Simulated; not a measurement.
# Tm3ZrO: from a guess to a relaxed structure

Where does this trial cell of Tm3ZrO go when cell and atoms are let free?

Computed with an electronic-structure code (DFT PBE, scalar-relativistic, plane waves, PAW; 4f electrons in the core of a trivalent norm-conserving potential, unless a step's input says otherwise).

## (1) Starting point

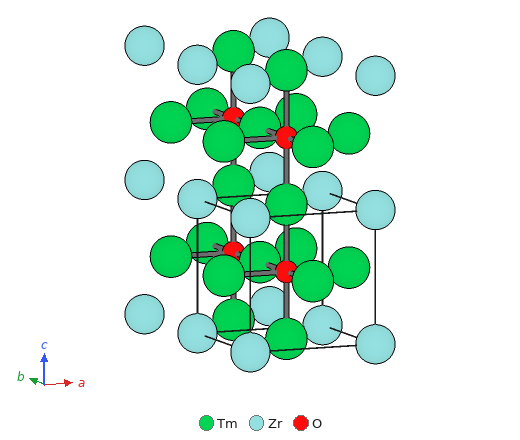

Start, viewed slightly off an axis; thulium green, zirconium light teal, oxygen red. 1×2×2 cells are drawn. Atoms on the faces are drawn again on the opposite ones.

Coordinates:

```cif
data_structure
_symmetry_space_group_name_H-M 'P 1'
_symmetry_Int_Tables_number 1
_cell_length_a 4.5578
_cell_length_b 4.5578
_cell_length_c 4.5578
_cell_angle_alpha 90.000
_cell_angle_beta 90.000
_cell_angle_gamma 90.000
_cell_volume 94.68
loop_
_atom_site_label
_atom_site_type_symbol
_atom_site_fract_x
_atom_site_fract_y
_atom_site_fract_z
_atom_site_occupancy
Tm1 Tm 0.50000 0.50000 0.00000 1
Tm2 Tm 0.00000 0.50000 0.50000 1
Tm3 Tm 0.50000 0.00000 0.50000 1
Zr1 Zr 0.00000 0.00000 0.00000 1
O1 O 0.50000 0.50000 0.50000 1
```

Recipe of the guess: species swapped into a database cell of Dy3InN (Pm-3m, No. 221), with Tm on the Dy sites, Zr on the In sites and O on the N sites. Its size is a rough estimate.

## (2) A first look at the guess

File input.yaml:

```yaml
crystal:
  lattice:
    - [4.55776465, 0.0, 0.0]
    - [0.0, 4.55776465, 0.0]
    - [0.0, 0.0, 4.55776465]
  atoms:
    - { symbol: Tm, position: [0.5, 0.5, 0.0] }
    - { symbol: Tm, position: [0.0, 0.5, 0.5] }
    - { symbol: Tm, position: [0.5, 0.0, 0.5] }
    - { symbol: Zr, position: [0.0, 0.0, 0.0] }
    - { symbol: O, position: [0.5, 0.5, 0.5] }
basis:
  ecutwfc: 690
kpoints:
  mp_grid: { grid: [4, 4, 4] }
hamiltonian:
  xc: pbe
  pseudopotentials:
    kind: paw
    paw: { Tm: "pseudopotentials/pbe/nc/lanthanide_3plus/Tm.nc.paw" }
scf:
  occupations: { method: gaussian, width: 0.1 }
  lower_state_search: "off"
output:
  forces: true
  stress: true
  eigenvalues: true
```

Launch:

```bash
dft run input.yaml --threads 1 --pin off --max-ram 2560MiB --backend cpu --events-out ev --progress --plain --runs-dir out
```

The log of the run (excerpt; [...] marks lines left out):

```text
[...]
SCF converged after 9 iterations
Free energy (F): -8497.470060 eV
[...]
E sigma→0 (E₀):  -8497.454644 eV
Entropy (-TS):   -0.030832 eV (-6.166 meV/atom)
Fermi energy:    14.214145 eV
[...]
--- Forces (eV/Å), atoms counted from 1 ---
  atom   1  Tm     0.00000000    -0.00000000     0.00000000
  atom   2  Tm     0.00000000    -0.00000000    -0.00000000
  atom   3  Tm     0.00000000    -0.00000000    -0.00000000
  atom   4  Zr    -0.00000000     0.00000000     0.00000000
  atom   5  O      0.00000000    -0.00000000     0.00000000
[...]
--- Stress (GPa, compression-positive) ---
       12.073299       0.000000       0.000000
       -0.000000      12.073299       0.000000
       -0.000000       0.000000      12.073299
  P = ⅓ Tr σ = 12.0733 GPa (120.733 kbar)
--- Band table (eV; the first three rows and the last of 10) ---
[...]
```

Run time: 7.3 s. Hardware: 1 thread of Intel Xeon at 2.50GHz (Skylake/Cascade Lake), shared host; peak memory 0.41 GiB.

The probe gives pressure 12.1 GPa, largest force 0.00 eV/Å, gap on this mesh none (metal). A cheap, loose relaxation comes first.

## (3) Coarse relaxation

Changes to input.yaml since step 2:

```diff
@@ -27 +27,6 @@
   eigenvalues: true
+relax:
+  adjacent_minimum: "off"
+  f_tol: 0.04
+  max_steps: 70
+  cell: { stress_tol: 0.4 }
```

Launch:

```bash
dft run input.yaml --threads 1 --pin off --max-ram 2560MiB --backend cpu --events-out ev --progress --plain --runs-dir out
```

The log of the run:

```text
Warning: RAYON_NUM_THREADS=1 ignored (pool sized by the plan → 1); use --threads N
Tm: read from a norm-conserving record beside PAW files; such a site has no one-centre terms, and under a hybrid no exact exchange with its core (scaled_semilocal), whatever hamiltonian.pseudopotentials.frozen_core_exchange says
Engine: dft, x86_64-unknown-linux-gnu
Pseudopotentials: kind: paw
Pseudopotential: Tm, nc, valence charge 11, recommended cutoff 680.284656 eV (normal), <dir>
Pseudopotential: Zr, paw, valence charge 12, recommended cutoff 420 eV (normal), Zr.paw
Pseudopotential: O, paw, valence charge 6, recommended cutoff 420 eV (normal), O.paw
Functional definition: PBE
  parameter kappa = 0.804
  parameter beta = 0.06672455060314922
  exchange = pbe_x(kappa = kappa, mu = beta*pi^2/3)
  correlation = pbe_c(beta = beta)
Crystal: 5 atoms, lattice volume = 94.679 Å³
Basis set: ecut = 690 eV, 3887 PW (Γ), exchange–correlation on 80×80×80 points (8 copies of the dense FFT grid, shifted against one another)
Bands: 31, of which v1, the nominal top of the filled ones, is band 26 counted from 1 (25 counted from 0)
Symmetry: 48 space group operations
Space group: Pm-3m (ITA 221), of the structure as read, at distance tolerance 4.6e-5 Å
k-points: 10 of 64
Non-local potential: Tm, projectors of the file, l = 0: 2, l = 1: 2, l = 2: 2, l = 3: 1
Non-local potential: Zr, projectors of the file, l = 0: 3, l = 1: 2, l = 2: 2, l = 3: 2
Non-local potential: O, projectors of the file, l = 0: 2, l = 1: 2, l = 2: 1
PAW form: soft (Blöchl's): semilocal exchange-correlation on the pseudo side does not see the compensation charge
PAW one-centre angular grid: Zr, 590 points (default); XC on 64 Gauss nodes
PAW one-centre angular grid: O, 110 points (default); XC on 64 Gauss nodes
Initial density: superposition of atomic densities (chi_scale 0.1, normalization cell, long waves kept (reshape's long-wave potential 0.02 eV rms))
Initial wavefunctions: pseudopotential atomic-orbital guess
Functional: x = pbe(κ = 0.804, μ = 0.2195149727645171), c = pbe(β = 0.06672455060314922)
SCF iter   1: F=—  HF=-8501.969788 eV  |F-HF|=—  |Δ(HF+E_count)|=         —  Δρ=1.26e-1  dr2=2.74e1  ethr=3.10e-3  ⟨swp⟩=5.8  Hψ=1239  notcnv=0
preconditioner: auto → Kerker (q_TF=auto, 2.461 Å⁻¹)  [metal: Δε(μ)=0.059 eV  Ē_g=4.698 eV  σ=0.100 eV  W_gap=0.32  n_scr=26 (ndim 8)  ℏωp=16.6 eV  f_vac=0.000  D(μ)=8.69/eV (n_scr^D=92)]
SCF iter   2: F=—  HF=-8499.190330 eV  |F-HF|=—  |Δ(HF+E_count)|=    2.78e0  Δρ=5.65e-2  dr2=8.77e0  ethr=3.10e-3  ⟨swp⟩=2.7  Hψ=541  notcnv=0  defer=6
SCF iter   3: F=—  HF=-8497.770837 eV  |F-HF|=—  |Δ(HF+E_count)|=    1.42e0  Δρ=2.05e-2  dr2=1.23e0  ethr=3.10e-3  ⟨swp⟩=2.7  Hψ=523  notcnv=0  defer=9
SCF iter   4: F=—  HF=-8497.487995 eV  |F-HF|=—  |Δ(HF+E_count)|=   2.83e-1  Δρ=6.66e-3  dr2=7.80e-2  ethr=2.41e-3  ⟨swp⟩=2.6  Hψ=509  notcnv=0  defer=7
SCF iter   5: F=—  HF=-8497.469972 eV  |F-HF|=—  |Δ(HF+E_count)|=   1.80e-2  Δρ=1.54e-3  dr2=1.36e-3  ethr=1.53e-4  ⟨swp⟩=2.0  Hψ=437  notcnv=0  defer=7
SCF iter   6: F=—  HF=-8497.470144 eV  |F-HF|=—  |Δ(HF+E_count)|=   1.73e-4  Δρ=4.13e-4  dr2=3.88e-4  ethr=2.66e-6  ⟨swp⟩=2.1  Hψ=522  notcnv=0  defer=7
SCF iter   7: F=—  HF=-8497.470060 eV  |F-HF|=—  |Δ(HF+E_count)|=   8.38e-5  Δρ=6.14e-5  dr2=5.71e-6  ethr=7.61e-7  ⟨swp⟩=2.0  Hψ=398  notcnv=0  defer=7
SCF iter   8: F=—  HF=-8497.470060 eV  |F-HF|=—  |Δ(HF+E_count)|=   2.90e-7  Δρ=1.58e-5  dr2=2.67e-7  ethr=1.12e-8  ⟨swp⟩=2.0  Hψ=549  notcnv=0  defer=7
SCF iter   9: F=-8497.470060 eV  HF=-8497.470060 eV  |F-HF|=6.99e-9  |Δ(HF+E_count)|=   1.55e-8  Δρ=2.50e-6  dr2=1.04e-8  ethr=1.96e-10  ⟨swp⟩=8.2  Hψ=1395  notcnv=0
SCF 1 converged in 9 iterations: F = -8497.470060 eV  dr2 = 1.04e-8
relax step   1: F+E_penalty+E_count = -8497.47006014 eV  Δ(F+E_penalty+E_count) = +0.000e0 eV  max|allowed force component| = 2.140e-29 eV/Å  Δτ_max = 0.0000 Å  P = +12.073 GPa  Ω = 94.679 Å³  (9 SCF iters, dr2 threshold 1.00e-7 eV, accepted)
Crystal: 5 atoms, lattice volume = 109.212 Å³
Basis set: ecut = 690 eV, 4457 PW (Γ), exchange–correlation on 80×80×80 points (8 copies of the dense FFT grid, shifted against one another)
Initial density: handed on by an earlier stage of this run
Initial wavefunctions: those handed on with the density
iter 1 solved again at ethr=2.51e-4 eV; its pass at ethr=3.10e-3 eV (dr2=1.28e-1 eV) is discarded
SCF iter   1: F=—  HF=-8497.847273 eV  |F-HF|=—  |Δ(HF+E_count)|=         —  Δρ=6.34e-3  dr2=1.29e-1  ethr=2.51e-4  ⟨swp⟩=2.0  Hψ=1720  notcnv=0
preconditioner: auto → Kerker (q_TF=auto, 2.403 Å⁻¹)  [metal: Δε(μ)=0.028 eV  Ē_g=4.163 eV  σ=0.100 eV  W_gap=0.15  n_scr=26 (ndim 8)  ℏωp=14.7 eV  f_vac=0.000  D(μ)=6.84/eV (n_scr^D=80)]
SCF iter   2: F=—  HF=-8497.830529 eV  |F-HF|=—  |Δ(HF+E_count)|=   1.67e-2  Δρ=3.56e-3  dr2=2.25e-2  ethr=2.51e-4  ⟨swp⟩=2.0  Hψ=375  notcnv=0
SCF iter   3: F=—  HF=-8497.826247 eV  |F-HF|=—  |Δ(HF+E_count)|=   4.28e-3  Δρ=1.48e-3  dr2=6.76e-3  ethr=4.41e-5  ⟨swp⟩=1.1  Hψ=344  notcnv=0
SCF iter   4: F=—  HF=-8497.824596 eV  |F-HF|=—  |Δ(HF+E_count)|=   1.65e-3  Δρ=6.81e-4  dr2=5.77e-4  ethr=1.33e-5  ⟨swp⟩=2.0  Hψ=377  notcnv=0
SCF iter   5: F=—  HF=-8497.824487 eV  |F-HF|=—  |Δ(HF+E_count)|=   1.10e-4  Δρ=2.51e-4  dr2=4.77e-5  ethr=1.13e-6  ⟨swp⟩=2.0  Hψ=421  notcnv=0
SCF iter   6: F=—  HF=-8497.824550 eV  |F-HF|=—  |Δ(HF+E_count)|=   6.27e-5  Δρ=3.94e-5  dr2=2.12e-6  ethr=9.35e-8  ⟨swp⟩=2.7  Hψ=517  notcnv=0
SCF iter   7: F=-8497.824549 eV  HF=-8497.824550 eV  |F-HF|=6.78e-8  |Δ(HF+E_count)|=   1.15e-8  Δρ=9.09e-6  dr2=1.03e-7  ethr=9.80e-10  ⟨swp⟩=7.4  Hψ=1352  notcnv=0
SCF 2 converged in 7 iterations: F = -8497.824549 eV  dr2 = 1.03e-7
relax step   2: F+E_penalty+E_count = -8497.82454947 eV  Δ(F+E_penalty+E_count) = -3.545e-1 eV  max|allowed force component| = 1.191e-29 eV/Å  Δτ_max = 0.0000 Å  P = -2.198 GPa  Ω = 109.212 Å³  energy of the carried Pulay correction = -2.734e-2 eV  (7 SCF iters, dr2 threshold 5.00e-7 eV, accepted)
Crystal: 5 atoms, lattice volume = 106.691 Å³
Basis set: ecut = 690 eV, 4385 PW (Γ), exchange–correlation on 80×80×80 points (8 copies of the dense FFT grid, shifted against one another)
iter 1 solved again at ethr=7.22e-6 eV; its pass at ethr=3.10e-3 eV (dr2=3.68e-3 eV) is discarded
SCF iter   1: F=—  HF=-8497.849510 eV  |F-HF|=—  |Δ(HF+E_count)|=         —  Δρ=1.16e-3  dr2=3.94e-3  ethr=7.22e-6  ⟨swp⟩=2.0  Hψ=1589  notcnv=0
preconditioner: auto → Kerker (q_TF=auto, 2.412 Å⁻¹)  [metal: Δε(μ)=0.098 eV  Ē_g=4.119 eV  σ=0.100 eV  W_gap=0.46  n_scr=26 (ndim 8)  ℏωp=14.8 eV  f_vac=0.000  D(μ)=6.38/eV (n_scr^D=80)]
SCF iter   2: F=—  HF=-8497.848949 eV  |F-HF|=—  |Δ(HF+E_count)|=   5.62e-4  Δρ=6.14e-4  dr2=6.40e-4  ethr=7.22e-6  ⟨swp⟩=2.0  Hψ=377  notcnv=0
SCF iter   3: F=—  HF=-8497.848824 eV  |F-HF|=—  |Δ(HF+E_count)|=   1.24e-4  Δρ=2.75e-4  dr2=2.18e-4  ethr=1.26e-6  ⟨swp⟩=1.2  Hψ=315  notcnv=0
SCF iter   4: F=—  HF=-8497.848827 eV  |F-HF|=—  |Δ(HF+E_count)|=   2.21e-6  Δρ=1.13e-4  dr2=1.83e-5  ethr=4.28e-7  ⟨swp⟩=2.0  Hψ=382  notcnv=0
SCF iter   5: F=—  HF=-8497.848823 eV  |F-HF|=—  |Δ(HF+E_count)|=   3.82e-6  Δρ=4.15e-5  dr2=1.27e-6  ethr=3.59e-8  ⟨swp⟩=2.0  Hψ=398  notcnv=0
SCF iter   6: F=-8497.848823 eV  HF=-8497.848823 eV  |F-HF|=6.18e-9  |Δ(HF+E_count)|=   1.41e-7  Δρ=5.98e-6  dr2=4.29e-8  ethr=9.80e-10  ⟨swp⟩=5.2  Hψ=1259  notcnv=0
SCF 3 converged in 6 iterations: F = -8497.848823 eV  dr2 = 4.29e-8
relax step   3: F+E_penalty+E_count = -8497.84882294 eV  Δ(F+E_penalty+E_count) = -2.427e-2 eV  max|allowed force component| = 6.232e-30 eV/Å  Δτ_max = 0.0000 Å  P = -0.291 GPa  Ω = 106.691 Å³  energy of the carried Pulay correction = -2.288e-2 eV  (6 SCF iters, dr2 threshold 5.00e-7 eV, accepted)
Basis set: ecut = 690 eV, 4385 PW (Γ), exchange–correlation on 90×90×90 points (8 copies of the dense FFT grid, shifted against one another)
Initial wavefunctions: pseudopotential atomic-orbital guess (no wavefunctions were taken with the density)
iter 1 solved again at ethr=1.55e-7 eV; its pass at ethr=3.10e-3 eV (dr2=7.89e-5 eV) is discarded
SCF iter   1: F=—  HF=-8497.890370 eV  |F-HF|=—  |Δ(HF+E_count)|=         —  Δρ=7.43e-4  dr2=3.69e-5  ethr=1.55e-7  ⟨swp⟩=3.6  Hψ=2093  notcnv=0
preconditioner: auto → Kerker (q_TF=auto, 2.412 Å⁻¹)  [metal: Δε(μ)=0.096 eV  Ē_g=4.137 eV  σ=0.100 eV  W_gap=0.45  n_scr=26 (ndim 8)  ℏωp=14.8 eV  f_vac=0.000  D(μ)=6.43/eV (n_scr^D=80)]
SCF iter   2: F=—  HF=-8497.890545 eV  |F-HF|=—  |Δ(HF+E_count)|=   1.75e-4  Δρ=3.87e-4  dr2=1.00e-5  ethr=7.24e-8  ⟨swp⟩=1.4  Hψ=389  notcnv=0
SCF iter   3: F=—  HF=-8497.890596 eV  |F-HF|=—  |Δ(HF+E_count)|=   5.06e-5  Δρ=8.62e-6  dr2=5.16e-8  ethr=1.97e-8  ⟨swp⟩=2.0  Hψ=490  notcnv=0
SCF iter   4: F=—  HF=-8497.890531 eV  |F-HF|=—  |Δ(HF+E_count)|=   6.45e-5  Δρ=3.48e-6  dr2=9.83e-9  ethr=6.27e-12  ⟨swp⟩=6.1  Hψ=1314  notcnv=0
SCF iter   5: F=-8497.890531 eV  HF=-8497.890531 eV  |F-HF|=5.69e-10  |Δ(HF+E_count)|=  1.80e-10  Δρ=1.26e-6  dr2=9.08e-10  ethr=6.27e-12  ⟨swp⟩=4.0  Hψ=1039  notcnv=0
SCF 4 converged in 5 iterations: F = -8497.890531 eV  dr2 = 9.08e-10
relax step   4: F+E_penalty+E_count = -8497.89053107 eV  Δ(F+E_penalty+E_count) = -4.171e-2 eV  max|allowed force component| = 5.180e-30 eV/Å  Δτ_max = 0.0000 Å  P = +0.235 GPa  Ω = 106.691 Å³  stress off target by 2.35e-1 GPa  SCF on the basis re-selected at this cell (its energy is not comparable with the rows above)  (5 SCF iters)
basis re-selected at this cell: Δ(F+E_penalty+E_count) = -4.171e-2 eV, ΔP = +0.526 GPa vs the last step (what re-selecting the basis moved, of the pressure what is left beyond the Pulay correction that the steps carried, after the strain that the cell walked since its last selection, with what the two solves' SCF thresholds leave and, on support functions, any second-order correction that the steps lacked; it is no measure of the basis error at this ecutwfc). The dense FFT grid was sized anew with the basis: this SCF ran on 45×45×45 points, the steps before it on 40×40×40, so part of this shift can come from that change (see relax.cell in the input reference). This SCF's stress stands 2.35e-1 GPa from its target on what of the cell is left free (relax.cell.stress_tol is 4.00e-1 GPa) and its largest allowed force component is 5.18e-30 eV/Å (relax.f_tol is 4.00e-2 eV/Å): within both
SCF converged after 5 iterations
Free energy (F): -8497.890531 eV
Harris-Foulkes:  -8497.890531 eV  (|F-HF|=5.69e-10)
Internal energy: -8497.858371 eV  (E = F + TS)
E sigma→0 (E₀):  -8497.874451 eV
Entropy (-TS):   -0.032160 eV (-6.432 meV/atom)
Fermi energy:    12.458883 eV
--- Per-component energies (eV) ---
  E_band       = -472.363841
  E_kinetic    = 1449.924588
  E_local      = -2655.600632  (includes V_loc(G=0)·N_el)
  E_nonlocal   = 75.921186
  E_hartree    = 847.217211
  E_xc         = -1188.927319
  E_vxc        = -920.645012  (∫ρ·V_xc dr)
  E_paw        = -3112.337652  (= ΣΔE_a)
  E_vpaw       = -116.399354  (= ΣTr[D̂ρ^β])
  E_aug_tail   = 0.000276  (compensation charges beyond the density's cutoff)
  E_ewald      = -3914.056028
  E_smearing   = -0.032160  (= −TS)
  E_closure    = -0.000000  (closes the sum)
  Σ components = -8497.890531   (vs F -8497.890531, Δ=0.00e0)
--- Forces (eV/Å), atoms counted from 1 ---
  atom   1  Tm     0.00000000     0.00000000     0.00000000
  atom   2  Tm     0.00000000    -0.00000000     0.00000000
  atom   3  Tm     0.00000000     0.00000000     0.00000000
  atom   4  Zr    -0.00000000     0.00000000     0.00000000
  atom   5  O      0.00000000    -0.00000000     0.00000000
  max |Σ_I F_I| component: 1.35e-29 eV/Å
--- Stress (GPa, compression-positive) ---
        0.235351       0.000000      -0.000000
        0.000000       0.235351       0.000000
       -0.000000       0.000000       0.235351
  P = ⅓ Tr σ = 0.2354 GPa (2.354 kbar)
--- Band table (eV; the first three rows and the last of 10) ---
  k-point 0: bands = ["-39.7658", "-39.6966", "-39.6966", "-36.0403", "-14.1339", "-14.1339", "-14.1339", "-12.9324", "-12.9324", "-12.9324", "-12.5132", "-12.5132", "-12.5132", "-12.3532", "-12.3532", "-12.3532", "-7.3317", "7.3740", "7.8714", "7.8714", "7.8714", "10.1483", "10.1483", "11.0949", "11.0949", "11.0949", "14.2619", "14.2619", "14.2619", "15.9467", "15.9467"]
  k-point 1: bands = ["-39.7569", "-39.7053", "-39.6965", "-36.0404", "-14.1232", "-14.1232", "-14.1197", "-12.9251", "-12.9020", "-12.9020", "-12.5278", "-12.5278", "-12.5197", "-12.4848", "-12.3864", "-12.3864", "-7.0835", "6.9255", "7.7505", "7.7505", "8.1427", "10.3206", "10.6539", "11.4195", "11.6265", "11.6265", "13.5796", "14.3017", "14.3017", "14.4063", "15.3021"]
  k-point 2: bands = ["-39.7425", "-39.7194", "-39.6964", "-36.0405", "-14.1124", "-14.1124", "-14.1055", "-12.8941", "-12.8659", "-12.8659", "-12.6339", "-12.5455", "-12.5455", "-12.5260", "-12.4218", "-12.4218", "-6.8331", "6.2775", "7.6452", "7.6452", "9.4050", "9.7194", "11.3675", "12.2165", "12.4755", "12.7475", "12.7475", "13.1017", "13.1017", "14.1587", "14.2612"]
  k-point 9: bands = ["-39.7190", "-39.7190", "-39.7190", "-36.0403", "-14.1607", "-14.1607", "-14.1607", "-13.6574", "-12.7451", "-12.7451", "-12.7451", "-12.4219", "-12.4219", "-12.3263", "-12.3263", "-12.3263", "-6.0216", "5.8543", "5.8543", "5.8543", "10.1289", "11.0248", "11.0248", "11.0248", "13.3961", "13.3961", "13.3961", "13.7122", "13.7122", "14.5320", "14.5320"]
--- Relaxed structure (3 steps of the walk, 3 accepted, 1 SCFs on fresh bases) ---
  F+E_penalty+E_count = -8497.89053107 eV   max|allowed force component| = 5.180e-30 eV/Å   (the final SCF, on the basis selected at the relaxed cell)
  cell:  # Å, volume = 106.6913 Å³
    - [4.742890183350085, -1.0753108856162066e-33, 1.0913603018194335e-33]
    - [-1.5888922041194696e-33, 4.742890183350085, 6.419766481290786e-35]
    - [1.0913603018194335e-33, 6.419766481290786e-35, 4.742890183350085]
  atoms:
    - { symbol: Tm, position: [0.5, 0.5, -7.702920322266431e-38] }
    - { symbol: Tm, position: [1.8927175646312502e-36, 0.5, 0.5] }
    - { symbol: Tm, position: [0.5, -7.482836884276646e-37, 0.5] }
    - { symbol: Zr, position: [-5.4800776003954265e-36, 3.24623070699037e-37, -8.473212354047115e-37] }
    - { symbol: O, position: [0.5, 0.5, 0.5] }
```

Wall time 36 s (1 thread of Intel Xeon at 2.50GHz (Skylake/Cascade Lake), shared host); peak memory 0.45 GiB.

The steps of the relaxation:

```
step  E - E(step 1) (eV/cell)  largest force component (eV/Å)  pressure (GPa)  volume (Å³)
   1                   0.0000                          0.0000           12.07        94.68
   2                  -0.3545                          0.0000           -2.20       109.21
   3                  -0.3788                          0.0000           -0.29       106.69
   4                  -0.4205                          0.0000            0.24       106.69
```

Step 1 is the start. Step 4 repeats the geometry before it on a plane-wave basis chosen anew for that cell, so its energy need not be comparable with the rows above.

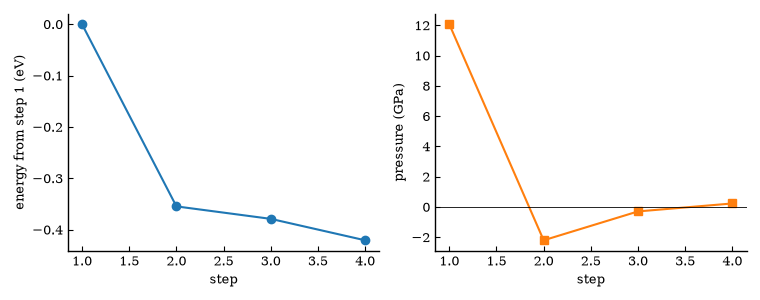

Energy and pressure along the relaxation.

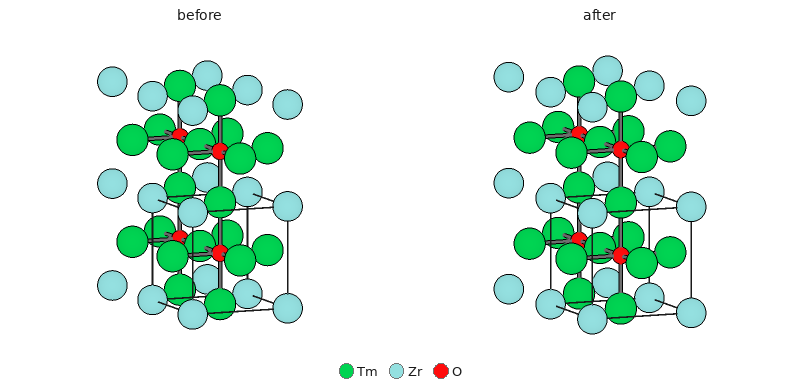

Before and after, at one scale.

|  | before | after | change |
| --- | --- | --- | --- |
| a (Å) | 4.558 | 4.743 | +4.1 % |
| b (Å) | 4.558 | 4.743 | +4.1 % |
| c (Å) | 4.558 | 4.743 | +4.1 % |
| volume (Å³/atom) | 18.94 | 21.34 | +12.7 % |
| shortest distance (Å) | 2.279 | 2.371 | +4.1 % |
| space group (0.01 Å) | Pm-3m | Pm-3m | same |

The run keeps the 48 symmetry operations of the start, so it could not have lowered the symmetry.

[end of part 1 of 2]
